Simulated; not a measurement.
**Energy and gradient calculation of C₆H₁₂O**

The run: energy and gradient calculation of C₆H₁₂O (n-butyl vinyl ether), SMILES C=COCCCC. Method and program: B97M-V/def2-TZVP, RKS.

The geometry comes from this level: PBE0-D4/def2-TZVP. Figures and captions count atoms from 1; the log counts them from 0 in places.

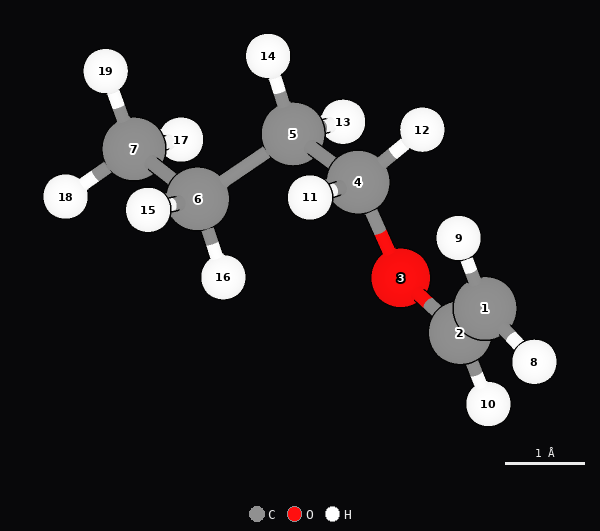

Figure 1. The structure (ball-and-stick view, seen at a tilt; atoms are numbered from 1 in the order of the input).

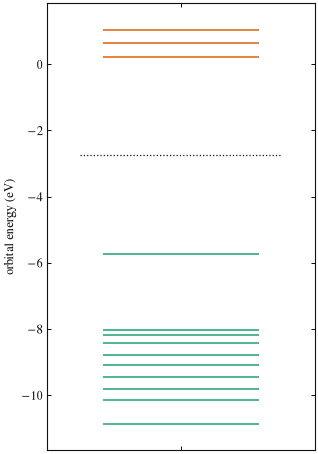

Figure 2. Orbital energies near the frontier; the dotted line parts filled from empty levels, and levels within 0.02 eV of each other stand side by side. Highest filled −5.73 eV, lowest empty 0.22 eV, 5.95 eV apart.

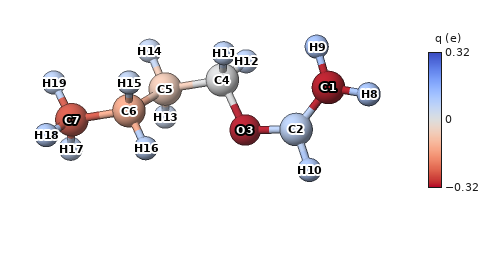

Figure 3. Mulliken charges, as the colour of each atom (ball-and-stick view, seen at a tilt; atoms are numbered from 1 in the order of the input). By element: C −0.30 to +0.07, O −0.31 and H +0.06 to +0.11 e.

The input and output of the run follow.

The input
```yaml
crystal:
  periodic: [false, false, false]
  atoms:
    - {symbol: C, position_ang: [3.414240, -0.324870, -0.079960]}
    - {symbol: C, position_ang: [2.455610, -0.400600, -0.999210]}
    - {symbol: O, position_ang: [1.163470, -0.055510, -0.881370]}
    - {symbol: C, position_ang: [0.749550, 0.455090, 0.372190]}
    - {symbol: C, position_ang: [-0.726340, 0.761020, 0.303330]}
    - {symbol: C, position_ang: [-1.596260, -0.467940, 0.094160]}
    - {symbol: C, position_ang: [-3.074990, -0.130800, 0.022050]}
    - {symbol: H, position_ang: [4.411270, -0.647920, -0.344440]}
    - {symbol: H, position_ang: [3.253820, 0.044160, 0.923460]}
    - {symbol: H, position_ang: [2.654060, -0.775970, -1.997840]}
    - {symbol: H, position_ang: [0.958980, -0.288550, 1.153290]}
    - {symbol: H, position_ang: [1.329180, 1.357460, 0.604070]}
    - {symbol: H, position_ang: [-0.900220, 1.483200, -0.502040]}
    - {symbol: H, position_ang: [-1.008790, 1.261320, 1.236710]}
    - {symbol: H, position_ang: [-1.417060, -1.176540, 0.911390]}
    - {symbol: H, position_ang: [-1.284250, -0.974230, -0.823550]}
    - {symbol: H, position_ang: [-3.282730, 0.550220, -0.808090]}
    - {symbol: H, position_ang: [-3.683220, -1.026090, -0.124170]}
    - {symbol: H, position_ang: [-3.416330, 0.356520, 0.940020]}
basis:
  gaussian: {orbitals: def2-TZVP}
hamiltonian: {xc: {name: B97M-V}}
output: {forces: true, orbitals: {seedname: orbitals}}
```

Run as:
```bash
dft run job.yaml --threads 4 --pin off --max-ram 12180MiB --events-out events.jsonl --progress --plain --runs-dir runs
```

The program's output
```
Functional definition: B97M-V
  name "B97M-V"
  parameter cx00 = 1.000
  parameter cx01 = 1.308
  parameter cx02 = 1.901
  parameter cx10 = 0.416
  parameter cx11 = 3.070
  parameter css00 = 1.000
  parameter css02 = -1.855
  parameter css10 = -5.668
  parameter css32 = -20.497
  parameter css42 = -20.364
  parameter cos00 = 1.000
  parameter cos01 = 1.573
  parameter cos03 = -6.298
  parameter cos10 = 2.535
  parameter cos32 = -6.427
  parameter b = 6.0
  parameter c = 0.01
  gx(w, u) = cx00 + cx01*u + cx02*u^2 + (cx10 + cx11*u)*w
  gss(w, u) = css00 + css02*u^2 + css10*w + (css32*w^3 + css42*w^4)*u^2
  gos(w, u) = cos00 + cos01*u + cos03*u^3 + cos10*w + cos32*w^3*u^2
  exchange = spin_sum(e_x_unif_s*gx(b97_w, b97_u_x))
  correlation = spin_sum(e_c_pw_mod_same_spin*gss(b97_w, b97_u_same))
      + integral(e_c_pw_mod_opposite_spin*gos(b97_w_opposite, b97_u_opposite)) + vv10(b, c)
1759 factors; their error is unknown
mean field evaluation 1: about -8450.9927 eV, gradient 8.1e1 eV
mean field evaluation 2: about -8437.5425 eV, gradient 1.1e2 eV
mean field evaluation 4: about -8466.9594 eV, gradient 6.9e0 eV
mean field evaluation 8: about -8467.0683 eV, gradient 4.0e-1 eV
mean field evaluation 16: about -8466.9947 eV, gradient 1.3e-2 eV
mean field -8466.99467110 eV, -311.1563150277 hartree, gradient 7.5e-5 eV, S^2 0.000000; 0 other end points of the search recorded, 0 dependent functions left out
the calculation of the forces begins
reference -8466.99474709 eV, -311.1563178206 hartree; 28, 28 occupied and 261, 261 virtual orbitals, 1759 factors
Total energy: -8466.99474709 eV, -311.1563178206 hartree
Atom 0 at     3.414240    -0.324870    -0.079960 Å, force     0.058632     0.004723     0.050457 eV/Å
Atom 1 at     2.455610    -0.400600    -0.999210 Å, force     0.228981    -0.080134    -0.075135 eV/Å
Atom 2 at     1.163470    -0.055510    -0.881370 Å, force    -0.126497    -0.028757    -0.149964 eV/Å
Atom 3 at     0.749550     0.455090     0.372190 Å, force    -0.022605     0.113639     0.270544 eV/Å
Atom 4 at    -0.726340     0.761020     0.303330 Å, force     0.010603     0.020183    -0.023809 eV/Å
Atom 5 at    -1.596260    -0.467940     0.094160 Å, force     0.020689    -0.043915    -0.020960 eV/Å
Atom 6 at    -3.074990    -0.130800     0.022050 Å, force    -0.040825    -0.004340    -0.007571 eV/Å
Atom 7 at     4.411270    -0.647920    -0.344440 Å, force    -0.181237     0.061827     0.058458 eV/Å
Atom 8 at     3.253820     0.044160     0.923460 Å, force     0.044323    -0.069671    -0.178340 eV/Å
Atom 9 at     2.654060    -0.775970    -1.997840 Å, force    -0.073240     0.078777     0.186218 eV/Å
Atom 10 at     0.958980    -0.288550     1.153290 Å, force    -0.020089     0.101219    -0.097261 eV/Å
Atom 11 at     1.329180     1.357460     0.604070 Å, force    -0.067490    -0.140068    -0.017672 eV/Å
Atom 12 at    -0.900220     1.483200    -0.502040 Å, force     0.011292    -0.090763     0.100947 eV/Å
Atom 13 at    -1.008790     1.261320     1.236710 Å, force     0.037085    -0.061464    -0.131397 eV/Å
Atom 14 at    -1.417060    -1.176540     0.911390 Å, force    -0.009141     0.089523    -0.108257 eV/Å
Atom 15 at    -1.284250    -0.974230    -0.823550 Å, force    -0.037505     0.063152     0.129348 eV/Å
Atom 16 at    -3.282730     0.550220    -0.808090 Å, force     0.028545    -0.099957     0.130081 eV/Å
Atom 17 at    -3.683220    -1.026090    -0.124170 Å, force     0.087941     0.155358     0.024267 eV/Å
Atom 18 at    -3.416330     0.356520     0.940020 Å, force     0.050538    -0.069332    -0.139954 eV/Å
Dipole moment:    -0.102328     0.054286     0.134308 e Å
```

Summary

```json
{"quantity": "outcome", "value": "converged"}
{"quantity": "total energy", "value": "−311.156318 hartree"}
{"quantity": "basis functions", "value": "289"}
{"quantity": "largest force", "value": "0.294 eV/Å"}
{"quantity": "SCF solution under orbital rotations", "value": "stable"}
{"quantity": "HOMO", "value": "−5.73 eV"}
{"quantity": "LUMO", "value": "0.22 eV"}
{"quantity": "dipole moment", "value": "0.85 D"}
{"quantity": "hardware", "value": "4 threads of Intel Xeon (Granite Rapids), 96 GiB of memory available, shared host"}
{"quantity": "wall time", "value": "8.1 s (CPU time 30 s)"}
{"quantity": "peak memory", "value": "0.55 GiB"}
```
